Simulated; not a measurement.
**CH₆BNO: density, localisation and related maps**

```xyz
10

B    -0.4742    0.4567   -0.8094
O     0.5414    0.2252   -2.0018
N     0.1707   -0.2020    0.1492
C    -0.1466   -0.5137    1.5053
H     1.0260   -0.2458   -1.1586
H    -1.4508    1.0885   -1.0623
H     1.0038    1.0207   -2.2940
H    -0.1903   -1.5982    1.6561
H     0.6269   -0.1358    2.1832
H    -1.1069   -0.0956    1.8321
```

A transition-state structure; geometry: PBE0-D4/def2-TZVP.

All numbers below come from RKS PBE0-D4/def2-TZVPP.

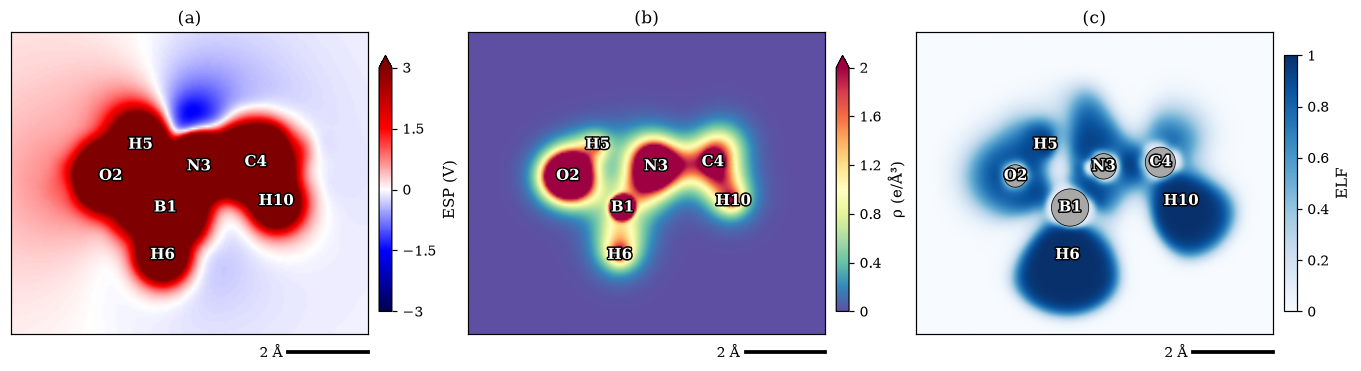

Figure 1. (a) molecular electrostatic potential; (b) total electron density; (c) electron localisation function on the plane of atoms O2, B1 and H6. Grey discs cover the atomic cores in the ELF map.

> Read the bonding off the picture.

The section cuts through B, O, N, C and H sites. B–N (1.33 Å): ρ at the midpoint is about 2.2 e/Å³; the ELF peaks at about 0.90 between the atoms: a polar covalent bond. C–N (1.43 Å): the density is about 2 e/Å³ at the midpoint; the ELF peaks at about 0.95 between the atoms; localised, covalent bonding. B–O (1.58 Å): the density is about 1.2 e/Å³ at the midpoint; the ELF peaks at about 0.90 between the atoms, as expected for a polar covalent bond. C–H (1.10 Å): ρ is about 2 e/Å³ halfway; the ELF climbs to about 1 towards the hydrogen, as it does in any bond to H: an ordinary covalent bond to hydrogen. B–H (1.19 Å): ρ at the midpoint is about 1.3 e/Å³; the ELF climbs to about 1 towards the hydrogen; a covalent bond by its length. The ELF also peaks beside N3, away from the bonds: lone-pair regions. In this plane, outside the dense part of the molecule, the potential is most negative (−1.5 V) near N3.

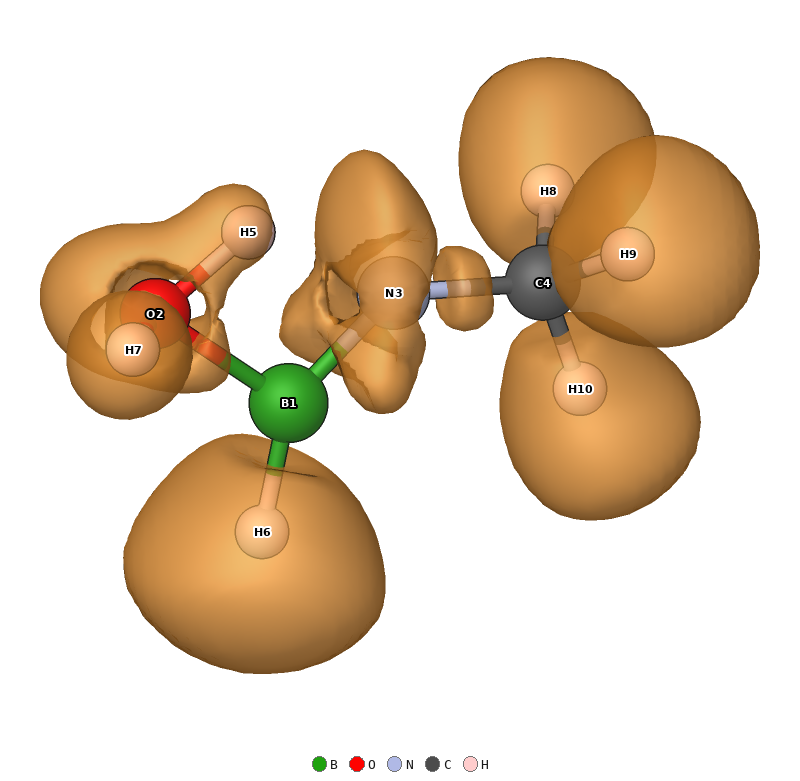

Figure 2. Isosurface of the ELF at 0.8 (orange), seen at a tilt. Core shells and regions of very low density are left out.

> Where are the electrons localised?

The surface consists of one region between bonded C–N atoms (shared pairs), four regions around hydrogen nuclei, one region on N in which the atom's valence shell and bonds are merged and one joined region spread over several atoms (H, O), in which their bonds and any lone pairs are merged.

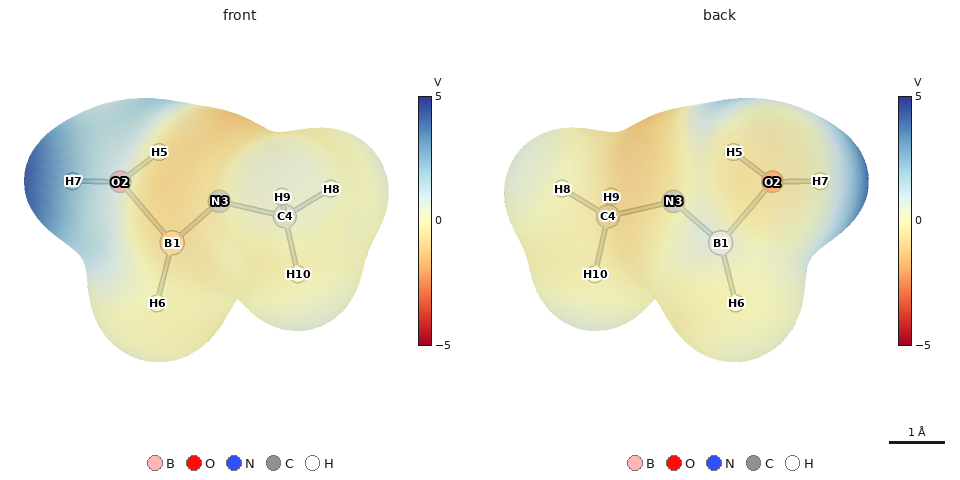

Figure 3. The molecular electrostatic potential painted on the density surface at 0.004 e/bohr³, seen from the front and from behind; the colour scale runs from red (negative) to blue (positive).

> Describe the electrostatic potential map.

The most negative region (about −1.3 V) lies over N3, the most positive (about +4.2 V) over H7. N3 is a likely acceptor of a hydrogen bond.

Cost: the PBE0-D4/def2-TZVPP run behind this (10 atoms in its input) needed 4.1 s of wall time on 4 threads of Intel Xeon at 2.5 GHz. Launch command: `dft run in.yaml --threads 4 --pin off --events-out ev --progress --plain --max-ram 9574MiB`. The host was shared, so the time is rough. The program was a development build.
